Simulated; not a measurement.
# AlNH$_{3}$Cl: molecular dynamics (part 1 of 3)

System: AlNH$_{3}$Cl.
Method: RKS B3LYP-D4/cc-pVDZ.

It belongs to a series of runs on one base structure; here: dynamics from the last frame of an earlier run.

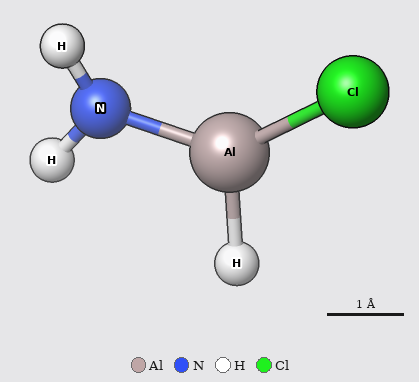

*The structure as given in the input (ball-and-stick view, seen at an oblique angle). Sticks mark near contacts.*

Bond lengths as drawn: Al–Cl 2.15 Å, Al–H 1.59 Å, Al–N 1.80 Å and H–N 1.05 to 1.09 Å.

## Input file
```yaml
crystal:
  periodic: [false, false, false]
  atoms:
    - { symbol: Al, position_ang: [-0.092902, -0.049012, 0.115384] }
    - { symbol: "N", position_ang: [0.091099, -0.001495, 1.908328] }
    - { symbol: H, position_ang: [-0.615553, -0.000595, 2.690648] }
    - { symbol: H, position_ang: [1.125023, 0.135228, 2.232957] }
    - { symbol: H, position_ang: [1.30161, 0.299717, -0.552466] }
    - { symbol: Cl, position_ang: [-1.874204, -0.091928, -1.081611] }
basis:
  gaussian: { orbitals: cc-pVDZ }
hamiltonian:
  xc: b3lyp
  dispersion: d4
md:
  timestep: 1.0
  n_steps: 150
  ensemble: nvt_langevin
  temperature: 400.0
  initial_velocities: maxwell_boltzmann
  seed: 219675
  friction: 0.01
```

Hardware: 1 thread of Arm Neoverse V2, 24 GiB of memory available, shared host.

Launch command:
```bash
dft run input.yaml --threads 1 --pin off --max-ram 2048MiB --backend cpu --events-out ev --progress --plain --runs-dir out
```

## What the program printed
```
Engine: dft, aarch64-unknown-linux-gnu
Functional definition: B3LYP
  parameter a0 = 0.2
  parameter ax = 0.72
  parameter ac = 0.81
  exchange = (1 - a0 - ax)*slater_x + ax*b88_x + a0*exact_x
  correlation = (1 - ac)*vwn_rpa_c + ac*lyp_c
720 factors; integrals over basis functions are off by at most 2.7e-4 eV
mean field evaluation 1: about -20655.0655 eV, gradient 5.7e1 eV
mean field evaluation 2: about -20628.7208 eV, gradient 1.1e2 eV
mean field evaluation 4: about -20661.8761 eV, gradient 5.4e0 eV
mean field evaluation 8: about -20661.9666 eV, gradient 4.6e-2 eV
mean field -20661.96658617 eV, -759.3132668577 hartree, gradient 1.2e-5 eV, S^2 0.000000; 0 other end points of the search recorded, 0 dependent functions left out
the calculation of the forces begins
reference -20661.96682578 eV, -759.3132756633 hartree; 20, 20 occupied and 45, 45 virtual orbitals, 720 factors
md step     0: t =     0.00 fs  T =   333.3 K  F+E_penalty+E_count = -20662.11969145 eV  E_kin = 0.258520 eV  (25 SCF iters)
these checks for a lower state are left out or cut short: starts, cluster_reference, orbital_swaps, neighbouring_geometries, increment
720 factors; integrals over basis functions are off by at most 2.7e-4 eV
mean field evaluation 16: about -20661.9767 eV, gradient 1.0e0 eV
mean field -20661.99260961 eV, -759.3142232016 hartree, gradient 1.2e-5 eV, S^2 0.000000; 0 other end points of the search recorded, 0 dependent functions left out
the calculation of the forces begins
reference -20661.99284864 eV, -759.3142319859 hartree; 20, 20 occupied and 45, 45 virtual orbitals, 720 factors
md step     1: t =     1.00 fs  T =   348.6 K  F+E_penalty+E_count = -20662.14561482 eV  E_kin = 0.270364 eV  (27 SCF iters, 3 dispersion substeps)
[... from here on the SCF iterations and repeated set-up lines of each step are left out, up to the last step ...]
md step     2: t =     2.00 fs  T =   474.4 K  F+E_penalty+E_count = -20662.22004629 eV  E_kin = 0.367957 eV  (27 SCF iters, 3 dispersion substeps)
md step     3: t =     3.00 fs  T =   524.9 K  F+E_penalty+E_count = -20662.23328571 eV  E_kin = 0.407059 eV  (26 SCF iters, 3 dispersion substeps)
md step     4: t =     4.00 fs  T =   417.4 K  F+E_penalty+E_count = -20662.14981550 eV  E_kin = 0.323740 eV  (27 SCF iters, 3 dispersion substeps)
md step     5: t =     5.00 fs  T =   359.7 K  F+E_penalty+E_count = -20662.09944469 eV  E_kin = 0.278975 eV  (27 SCF iters, 3 dispersion substeps)
md step     6: t =     6.00 fs  T =   412.1 K  F+E_penalty+E_count = -20662.16602651 eV  E_kin = 0.319577 eV  (27 SCF iters, 3 dispersion substeps)
md step     7: t =     7.00 fs  T =   468.4 K  F+E_penalty+E_count = -20662.21430585 eV  E_kin = 0.363256 eV  (27 SCF iters, 3 dispersion substeps)
md step     8: t =     8.00 fs  T =   366.5 K  F+E_penalty+E_count = -20662.15094884 eV  E_kin = 0.284216 eV  (26 SCF iters, 3 dispersion substeps)
md step     9: t =     9.00 fs  T =   237.3 K  F+E_penalty+E_count = -20662.06818692 eV  E_kin = 0.184006 eV  (28 SCF iters, 3 dispersion substeps)
md step    10: t =    10.00 fs  T =   236.8 K  F+E_penalty+E_count = -20662.05659117 eV  E_kin = 0.183619 eV  (27 SCF iters, 3 dispersion substeps)
md step    11: t =    11.00 fs  T =   328.6 K  F+E_penalty+E_count = -20662.12257844 eV  E_kin = 0.254839 eV  (27 SCF iters, 3 dispersion substeps)
md step    12: t =    12.00 fs  T =   395.1 K  F+E_penalty+E_count = -20662.17544359 eV  E_kin = 0.306419 eV  (27 SCF iters, 3 dispersion substeps)
md step    13: t =    13.00 fs  T =   333.8 K  F+E_penalty+E_count = -20662.12425243 eV  E_kin = 0.258844 eV  (27 SCF iters, 3 dispersion substeps)
md step    14: t =    14.00 fs  T =   274.3 K  F+E_penalty+E_count = -20662.04566402 eV  E_kin = 0.212764 eV  (27 SCF iters, 3 dispersion substeps)
md step    15: t =    15.00 fs  T =   337.0 K  F+E_penalty+E_count = -20662.11218668 eV  E_kin = 0.261394 eV  (28 SCF iters, 3 dispersion substeps)
md step    16: t =    16.00 fs  T =   397.8 K  F+E_penalty+E_count = -20662.19549284 eV  E_kin = 0.308488 eV  (27 SCF iters, 3 dispersion substeps)
md step    17: t =    17.00 fs  T =   322.4 K  F+E_penalty+E_count = -20662.15663048 eV  E_kin = 0.250043 eV  (28 SCF iters, 3 dispersion substeps)
md step    18: t =    18.00 fs  T =   267.6 K  F+E_penalty+E_count = -20662.07425284 eV  E_kin = 0.207554 eV  (25 SCF iters, 3 dispersion substeps)
md step    19: t =    19.00 fs  T =   234.7 K  F+E_penalty+E_count = -20662.04978519 eV  E_kin = 0.181988 eV  (27 SCF iters, 3 dispersion substeps)
md step    20: t =    20.00 fs  T =   292.9 K  F+E_penalty+E_count = -20662.11242973 eV  E_kin = 0.227199 eV  (28 SCF iters, 3 dispersion substeps)
md step    21: t =    21.00 fs  T =   384.1 K  F+E_penalty+E_count = -20662.17963425 eV  E_kin = 0.297931 eV  (28 SCF iters, 3 dispersion substeps)
md step    22: t =    22.00 fs  T =   342.0 K  F+E_penalty+E_count = -20662.13884923 eV  E_kin = 0.265266 eV  (27 SCF iters, 3 dispersion substeps)
md step    23: t =    23.00 fs  T =   257.6 K  F+E_penalty+E_count = -20662.04885142 eV  E_kin = 0.199781 eV  (27 SCF iters, 3 dispersion substeps)
md step    24: t =    24.00 fs  T =   342.7 K  F+E_penalty+E_count = -20662.09323360 eV  E_kin = 0.265788 eV  (27 SCF iters, 3 dispersion substeps)
md step    25: t =    25.00 fs  T =   429.4 K  F+E_penalty+E_count = -20662.19601852 eV  E_kin = 0.333005 eV  (27 SCF iters, 3 dispersion substeps)
md step    26: t =    26.00 fs  T =   426.2 K  F+E_penalty+E_count = -20662.19261167 eV  E_kin = 0.330577 eV  (27 SCF iters, 3 dispersion substeps)
md step    27: t =    27.00 fs  T =   352.1 K  F+E_penalty+E_count = -20662.11600172 eV  E_kin = 0.273096 eV  (28 SCF iters, 3 dispersion substeps)
md step    28: t =    28.00 fs  T =   325.3 K  F+E_penalty+E_count = -20662.07895674 eV  E_kin = 0.252304 eV  (27 SCF iters, 3 dispersion substeps)
md step    29: t =    29.00 fs  T =   382.0 K  F+E_penalty+E_count = -20662.11647946 eV  E_kin = 0.296234 eV  (27 SCF iters, 3 dispersion substeps)
md step    30: t =    30.00 fs  T =   428.2 K  F+E_penalty+E_count = -20662.18148343 eV  E_kin = 0.332064 eV  (27 SCF iters, 3 dispersion substeps)
md step    31: t =    31.00 fs  T =   468.3 K  F+E_penalty+E_count = -20662.20935807 eV  E_kin = 0.363163 eV  (27 SCF iters, 3 dispersion substeps)
md step    32: t =    32.00 fs  T =   456.8 K  F+E_penalty+E_count = -20662.17443055 eV  E_kin = 0.354278 eV  (28 SCF iters, 3 dispersion substeps)
md step    33: t =    33.00 fs  T =   398.8 K  F+E_penalty+E_count = -20662.14527962 eV  E_kin = 0.309303 eV  (27 SCF iters, 3 dispersion substeps)
md step    34: t =    34.00 fs  T =   449.9 K  F+E_penalty+E_count = -20662.19391324 eV  E_kin = 0.348923 eV  (27 SCF iters, 3 dispersion substeps)
md step    35: t =    35.00 fs  T =   522.5 K  F+E_penalty+E_count = -20662.26243170 eV  E_kin = 0.405194 eV  (27 SCF iters, 3 dispersion substeps)
md step    36: t =    36.00 fs  T =   491.5 K  F+E_penalty+E_count = -20662.24808128 eV  E_kin = 0.381164 eV  (27 SCF iters, 3 dispersion substeps)
md step    37: t =    37.00 fs  T =   451.9 K  F+E_penalty+E_count = -20662.19270908 eV  E_kin = 0.350507 eV  (26 SCF iters, 3 dispersion substeps)
md step    38: t =    38.00 fs  T =   431.7 K  F+E_penalty+E_count = -20662.19002481 eV  E_kin = 0.334798 eV  (27 SCF iters, 3 dispersion substeps)
md step    39: t =    39.00 fs  T =   469.5 K  F+E_penalty+E_count = -20662.23779927 eV  E_kin = 0.364128 eV  (27 SCF iters, 3 dispersion substeps)
md step    40: t =    40.00 fs  T =   493.7 K  F+E_penalty+E_count = -20662.29300619 eV  E_kin = 0.382876 eV  (27 SCF iters, 3 dispersion substeps)
md step    41: t =    41.00 fs  T =   488.5 K  F+E_penalty+E_count = -20662.28560361 eV  E_kin = 0.378849 eV  (27 SCF iters, 3 dispersion substeps)
md step    42: t =    42.00 fs  T =   381.8 K  F+E_penalty+E_count = -20662.20217031 eV  E_kin = 0.296103 eV  (28 SCF iters, 3 dispersion substeps)
md step    43: t =    43.00 fs  T =   366.0 K  F+E_penalty+E_count = -20662.19353237 eV  E_kin = 0.283875 eV  (28 SCF iters, 3 dispersion substeps)
md step    44: t =    44.00 fs  T =   446.7 K  F+E_penalty+E_count = -20662.27145444 eV  E_kin = 0.346448 eV  (27 SCF iters, 3 dispersion substeps)
md step    45: t =    45.00 fs  T =   493.2 K  F+E_penalty+E_count = -20662.28691710 eV  E_kin = 0.382469 eV  (28 SCF iters, 3 dispersion substeps)
md step    46: t =    46.00 fs  T =   378.4 K  F+E_penalty+E_count = -20662.21615313 eV  E_kin = 0.293509 eV  (27 SCF iters, 3 dispersion substeps)
md step    47: t =    47.00 fs  T =   314.5 K  F+E_penalty+E_count = -20662.14706449 eV  E_kin = 0.243918 eV  (27 SCF iters, 3 dispersion substeps)
md step    48: t =    48.00 fs  T =   316.5 K  F+E_penalty+E_count = -20662.13521566 eV  E_kin = 0.245455 eV  (27 SCF iters, 3 dispersion substeps)
md step    49: t =    49.00 fs  T =   380.0 K  F+E_penalty+E_count = -20662.17509084 eV  E_kin = 0.294729 eV  (27 SCF iters, 3 dispersion substeps)
md step    50: t =    50.00 fs  T =   433.6 K  F+E_penalty+E_count = -20662.21700445 eV  E_kin = 0.336262 eV  (27 SCF iters, 3 dispersion substeps)
md step    51: t =    51.00 fs  T =   423.3 K  F+E_penalty+E_count = -20662.21303880 eV  E_kin = 0.328302 eV  (27 SCF iters, 3 dispersion substeps)
md step    52: t =    52.00 fs  T =   404.5 K  F+E_penalty+E_count = -20662.16691610 eV  E_kin = 0.313730 eV  (27 SCF iters, 3 dispersion substeps)
md step    53: t =    53.00 fs  T =   449.4 K  F+E_penalty+E_count = -20662.18017712 eV  E_kin = 0.348559 eV  (27 SCF iters, 3 dispersion substeps)
md step    54: t =    54.00 fs  T =   525.2 K  F+E_penalty+E_count = -20662.22086359 eV  E_kin = 0.407339 eV  (27 SCF iters, 3 dispersion substeps)
md step    55: t =    55.00 fs  T =   480.3 K  F+E_penalty+E_count = -20662.19317499 eV  E_kin = 0.372505 eV  (27 SCF iters, 3 dispersion substeps)
md step    56: t =    56.00 fs  T =   498.4 K  F+E_penalty+E_count = -20662.14868039 eV  E_kin = 0.386542 eV  (28 SCF iters, 3 dispersion substeps)
md step    57: t =    57.00 fs  T =   473.7 K  F+E_penalty+E_count = -20662.15878923 eV  E_kin = 0.367369 eV  (25 SCF iters, 3 dispersion substeps)
md step    58: t =    58.00 fs  T =   573.3 K  F+E_penalty+E_count = -20662.22014089 eV  E_kin = 0.444611 eV  (27 SCF iters, 3 dispersion substeps)
md step    59: t =    59.00 fs  T =   692.3 K  F+E_penalty+E_count = -20662.27647526 eV  E_kin = 0.536927 eV  (28 SCF iters, 3 dispersion substeps)
md step    60: t =    60.00 fs  T =   696.8 K  F+E_penalty+E_count = -20662.26729320 eV  E_kin = 0.540383 eV  (28 SCF iters, 3 dispersion substeps)
md step    61: t =    61.00 fs  T =   659.0 K  F+E_penalty+E_count = -20662.23504690 eV  E_kin = 0.511107 eV  (27 SCF iters, 3 dispersion substeps)
md step    62: t =    62.00 fs  T =   717.2 K  F+E_penalty+E_count = -20662.28924495 eV  E_kin = 0.556234 eV  (27 SCF iters, 3 dispersion substeps)
md step    63: t =    63.00 fs  T =   794.2 K  F+E_penalty+E_count = -20662.35042564 eV  E_kin = 0.615970 eV  (26 SCF iters, 3 dispersion substeps)
md step    64: t =    64.00 fs  T =   685.6 K  F+E_penalty+E_count = -20662.30929982 eV  E_kin = 0.531727 eV  (26 SCF iters, 5 dispersion substeps)
md step    65: t =    65.00 fs  T =   585.7 K  F+E_penalty+E_count = -20662.22300294 eV  E_kin = 0.454271 eV  (27 SCF iters, 3 dispersion substeps)
md step    66: t =    66.00 fs  T =   549.8 K  F+E_penalty+E_count = -20662.19919898 eV  E_kin = 0.426381 eV  (27 SCF iters, 3 dispersion substeps)
md step    67: t =    67.00 fs  T =   658.4 K  F+E_penalty+E_count = -20662.24675597 eV  E_kin = 0.510662 eV  (28 SCF iters, 3 dispersion substeps)
md step    68: t =    68.00 fs  T =   758.7 K  F+E_penalty+E_count = -20662.30462947 eV  E_kin = 0.588400 eV  (28 SCF iters, 3 dispersion substeps)
md step    69: t =    69.00 fs  T =   738.2 K  F+E_penalty+E_count = -20662.27480369 eV  E_kin = 0.572491 eV  (27 SCF iters, 3 dispersion substeps)
md step    70: t =    70.00 fs  T =   633.1 K  F+E_penalty+E_count = -20662.16853123 eV  E_kin = 0.491043 eV  (28 SCF iters, 3 dispersion substeps)
md step    71: t =    71.00 fs  T =   652.7 K  F+E_penalty+E_count = -20662.16587374 eV  E_kin = 0.506174 eV  (27 SCF iters, 3 dispersion substeps)
md step    72: t =    72.00 fs  T =   683.1 K  F+E_penalty+E_count = -20662.22444423 eV  E_kin = 0.529765 eV  (27 SCF iters, 3 dispersion substeps)
md step    73: t =    73.00 fs  T =   594.1 K  F+E_penalty+E_count = -20662.17692879 eV  E_kin = 0.460747 eV  (28 SCF iters, 3 dispersion substeps)
md step    74: t =    74.00 fs  T =   467.3 K  F+E_penalty+E_count = -20662.06095688 eV  E_kin = 0.362433 eV  (28 SCF iters, 3 dispersion substeps)
md step    75: t =    75.00 fs  T =   368.0 K  F+E_penalty+E_count = -20661.99195073 eV  E_kin = 0.285423 eV  (27 SCF iters, 3 dispersion substeps)
md step    76: t =    76.00 fs  T =   411.5 K  F+E_penalty+E_count = -20662.03240636 eV  E_kin = 0.319129 eV  (25 SCF iters, 3 dispersion substeps)
md step    77: t =    77.00 fs  T =   572.9 K  F+E_penalty+E_count = -20662.13073032 eV  E_kin = 0.444280 eV  (27 SCF iters, 3 dispersion substeps)
md step    78: t =    78.00 fs  T =   524.6 K  F+E_penalty+E_count = -20662.16467175 eV  E_kin = 0.406821 eV  (27 SCF iters, 3 dispersion substeps)
md step    79: t =    79.00 fs  T =   475.3 K  F+E_penalty+E_count = -20662.09283747 eV  E_kin = 0.368616 eV  (28 SCF iters, 3 dispersion substeps)
md step    80: t =    80.00 fs  T =   448.6 K  F+E_penalty+E_count = -20662.06914624 eV  E_kin = 0.347907 eV  (28 SCF iters, 3 dispersion substeps)
md step    81: t =    81.00 fs  T =   539.3 K  F+E_penalty+E_count = -20662.17129623 eV  E_kin = 0.418252 eV  (27 SCF iters, 3 dispersion substeps)
md step    82: t =    82.00 fs  T =   569.4 K  F+E_penalty+E_count = -20662.20281600 eV  E_kin = 0.441617 eV  (27 SCF iters, 3 dispersion substeps)
md step    83: t =    83.00 fs  T =   511.2 K  F+E_penalty+E_count = -20662.13221111 eV  E_kin = 0.396501 eV  (27 SCF iters, 3 dispersion substeps)
md step    84: t =    84.00 fs  T =   422.9 K  F+E_penalty+E_count = -20662.06847307 eV  E_kin = 0.327976 eV  (28 SCF iters, 3 dispersion substeps)
md step    85: t =    85.00 fs  T =   499.9 K  F+E_penalty+E_count = -20662.09774121 eV  E_kin = 0.387729 eV  (28 SCF iters, 3 dispersion substeps)
md step    86: t =    86.00 fs  T =   635.1 K  F+E_penalty+E_count = -20662.20104507 eV  E_kin = 0.492564 eV  (27 SCF iters, 3 dispersion substeps)
md step    87: t =    87.00 fs  T =   715.5 K  F+E_penalty+E_count = -20662.26725412 eV  E_kin = 0.554950 eV  (28 SCF iters, 3 dispersion substeps)
md step    88: t =    88.00 fs  T =   615.6 K  F+E_penalty+E_count = -20662.19920656 eV  E_kin = 0.477439 eV  (26 SCF iters, 3 dispersion substeps)
md step    89: t =    89.00 fs  T =   570.6 K  F+E_penalty+E_count = -20662.15966794 eV  E_kin = 0.442533 eV  (26 SCF iters, 3 dispersion substeps)
md step    90: t =    90.00 fs  T =   711.9 K  F+E_penalty+E_count = -20662.26264137 eV  E_kin = 0.552143 eV  (27 SCF iters, 3 dispersion substeps)
md step    91: t =    91.00 fs  T =   705.4 K  F+E_penalty+E_count = -20662.28783663 eV  E_kin = 0.547059 eV  (27 SCF iters, 3 dispersion substeps)
md step    92: t =    92.00 fs  T =   570.0 K  F+E_penalty+E_count = -20662.19162517 eV  E_kin = 0.442070 eV  (28 SCF iters, 3 dispersion substeps)
md step    93: t =    93.00 fs  T =   427.6 K  F+E_penalty+E_count = -20662.09199980 eV  E_kin = 0.331615 eV  (27 SCF iters, 3 dispersion substeps)
md step    94: t =    94.00 fs  T =   401.2 K  F+E_penalty+E_count = -20662.06871086 eV  E_kin = 0.311159 eV  (27 SCF iters, 3 dispersion substeps)
md step    95: t =    95.00 fs  T =   506.7 K  F+E_penalty+E_count = -20662.14960360 eV  E_kin = 0.392939 eV  (26 SCF iters, 3 dispersion substeps)
md step    96: t =    96.00 fs  T =   573.2 K  F+E_penalty+E_count = -20662.24489427 eV  E_kin = 0.444585 eV  (27 SCF iters, 3 dispersion substeps)
md step    97: t =    97.00 fs  T =   477.0 K  F+E_penalty+E_count = -20662.19026488 eV  E_kin = 0.369926 eV  (27 SCF iters, 3 dispersion substeps)
md step    98: t =    98.00 fs  T =   388.7 K  F+E_penalty+E_count = -20662.08331105 eV  E_kin = 0.301443 eV  (28 SCF iters, 3 dispersion substeps)
md step    99: t =    99.00 fs  T =   448.8 K  F+E_penalty+E_count = -20662.14165792 eV  E_kin = 0.348095 eV  (27 SCF iters, 3 dispersion substeps)
md step   100: t =   100.00 fs  T =   499.2 K  F+E_penalty+E_count = -20662.18927640 eV  E_kin = 0.387192 eV  (28 SCF iters, 3 dispersion substeps)
md step   101: t =   101.00 fs  T =   370.7 K  F+E_penalty+E_count = -20662.12493225 eV  E_kin = 0.287463 eV  (28 SCF iters, 3 dispersion substeps)
md step   102: t =   102.00 fs  T =   294.0 K  F+E_penalty+E_count = -20662.06484466 eV  E_kin = 0.227986 eV  (28 SCF iters, 3 dispersion substeps)
md step   103: t =   103.00 fs  T =   314.8 K  F+E_penalty+E_count = -20662.07965724 eV  E_kin = 0.244159 eV  (28 SCF iters, 3 dispersion substeps)
md step   104: t =   104.00 fs  T =   399.1 K  F+E_penalty+E_count = -20662.17110431 eV  E_kin = 0.309532 eV  (29 SCF iters, 3 dispersion substeps)
md step   105: t =   105.00 fs  T =   537.5 K  F+E_penalty+E_count = -20662.27410514 eV  E_kin = 0.416831 eV  (29 SCF iters, 3 dispersion substeps)
md step   106: t =   106.00 fs  T =   524.4 K  F+E_penalty+E_count = -20662.25057811 eV  E_kin = 0.406683 eV  (29 SCF iters, 3 dispersion substeps)
md step   107: t =   107.00 fs  T =   381.6 K  F+E_penalty+E_count = -20662.14164127 eV  E_kin = 0.295980 eV  (27 SCF iters, 3 dispersion substeps)
md step   108: t =   108.00 fs  T =   487.2 K  F+E_penalty+E_count = -20662.17247945 eV  E_kin = 0.377826 eV  (27 SCF iters, 3 dispersion substeps)
md step   109: t =   109.00 fs  T =   516.1 K  F+E_penalty+E_count = -20662.22671519 eV  E_kin = 0.400298 eV  (26 SCF iters, 3 dispersion substeps)
md step   110: t =   110.00 fs  T =   527.8 K  F+E_penalty+E_count = -20662.20279892 eV  E_kin = 0.409342 eV  (26 SCF iters, 3 dispersion substeps)
md step   111: t =   111.00 fs  T =   492.8 K  F+E_penalty+E_count = -20662.17284505 eV  E_kin = 0.382200 eV  (29 SCF iters, 3 dispersion substeps)
md step   112: t =   112.00 fs  T =   525.5 K  F+E_penalty+E_count = -20662.18883829 eV  E_kin = 0.407565 eV  (28 SCF iters, 3 dispersion substeps)
md step   113: t =   113.00 fs  T =   598.4 K  F+E_penalty+E_count = -20662.25031321 eV  E_kin = 0.464109 eV  (28 SCF iters, 3 dispersion substeps)
md step   114: t =   114.00 fs  T =   679.7 K  F+E_penalty+E_count = -20662.30031834 eV  E_kin = 0.527180 eV  (25 SCF iters, 3 dispersion substeps)
md step   115: t =   115.00 fs  T =   584.1 K  F+E_penalty+E_count = -20662.24917922 eV  E_kin = 0.452976 eV  (28 SCF iters, 3 dispersion substeps)
md step   116: t =   116.00 fs  T =   418.5 K  F+E_penalty+E_count = -20662.12373738 eV  E_kin = 0.324551 eV  (27 SCF iters, 3 dispersion substeps)
md step   117: t =   117.00 fs  T =   349.3 K  F+E_penalty+E_count = -20662.11448990 eV  E_kin = 0.270903 eV  (27 SCF iters, 3 dispersion substeps)
md step   118: t =   118.00 fs  T =   431.2 K  F+E_penalty+E_count = -20662.19111520 eV  E_kin = 0.334421 eV  (27 SCF iters, 3 dispersion substeps)
md step   119: t =   119.00 fs  T =   455.0 K  F+E_penalty+E_count = -20662.19288685 eV  E_kin = 0.352890 eV  (28 SCF iters, 3 dispersion substeps)
md step   120: t =   120.00 fs  T =   388.8 K  F+E_penalty+E_count = -20662.14859897 eV  E_kin = 0.301576 eV  (27 SCF iters, 3 dispersion substeps)
md step   121: t =   121.00 fs  T =   388.3 K  F+E_penalty+E_count = -20662.13847809 eV  E_kin = 0.301159 eV  (27 SCF iters, 3 dispersion substeps)
md step   122: t =   122.00 fs  T =   454.8 K  F+E_penalty+E_count = -20662.19055726 eV  E_kin = 0.352761 eV  (27 SCF iters, 3 dispersion substeps)
md step   123: t =   123.00 fs  T =   522.9 K  F+E_penalty+E_count = -20662.26550778 eV  E_kin = 0.405552 eV  (28 SCF iters, 3 dispersion substeps)
md step   124: t =   124.00 fs  T =   495.1 K  F+E_penalty+E_count = -20662.26455291 eV  E_kin = 0.383962 eV  (27 SCF iters, 3 dispersion substeps)
md step   125: t =   125.00 fs  T =   393.0 K  F+E_penalty+E_count = -20662.16642683 eV  E_kin = 0.304790 eV  (27 SCF iters, 3 dispersion substeps)
md step   126: t =   126.00 fs  T =   314.2 K  F+E_penalty+E_count = -20662.12805908 eV  E_kin = 0.243693 eV  (27 SCF iters, 3 dispersion substeps)
md step   127: t =   127.00 fs  T =   344.9 K  F+E_penalty+E_count = -20662.19812826 eV  E_kin = 0.267460 eV  (27 SCF iters, 3 dispersion substeps)
md step   128: t =   128.00 fs  T =   393.7 K  F+E_penalty+E_count = -20662.24387058 eV  E_kin = 0.305360 eV  (27 SCF iters, 3 dispersion substeps)
md step   129: t =   129.00 fs  T =   406.8 K  F+E_penalty+E_count = -20662.22617819 eV  E_kin = 0.315459 eV  (27 SCF iters, 3 dispersion substeps)
```

Time and hardware: the B3LYP-D4/cc-pVDZ dynamics run behind this (6 atoms in its input) took 4.4 min (wall time) on one thread of Arm Neoverse V2. The machine was shared, so the time is rough. The program was a development build.
